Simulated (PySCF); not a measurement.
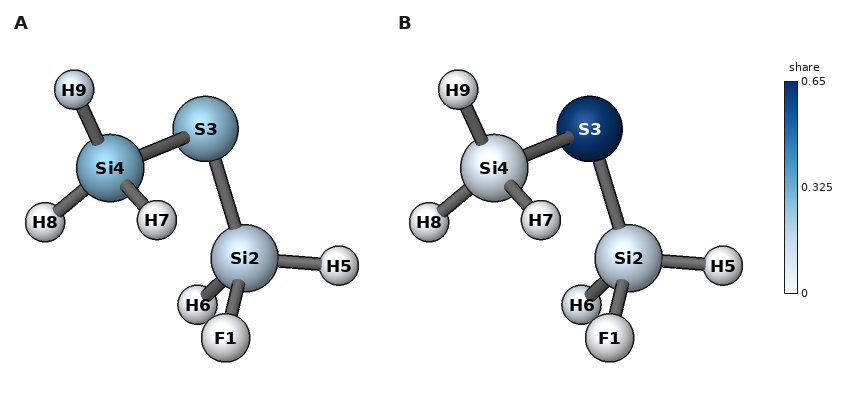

Each panel colours the atoms by their Löwdin share in one orbital (up to four of the largest shares; other atoms are shown as zero). Geometry: a frame of a GFN2-xTB molecular-dynamics simulation, not a minimum. Level of theory: PBE0/def2-SVPD (PySCF 2.14.0).

### The panels show the HOMO, LUMO, in some order. Which is which?

A: LUMO, −1.02 eV; Si4 0.28, S3 0.26, Si2 0.17, H9 0.10
B: HOMO, −7.79 eV; S3 0.63, Si2 0.13, Si4 0.08, H6 0.06

Timing: the TDDFT PBE0/def2-SVPD run behind this (9 atoms in its input) took 7.3 s of wall time on one thread of Arm Neoverse V2, with a peak memory of 0.64 GiB. The host was shared with other jobs, which can slow a run.
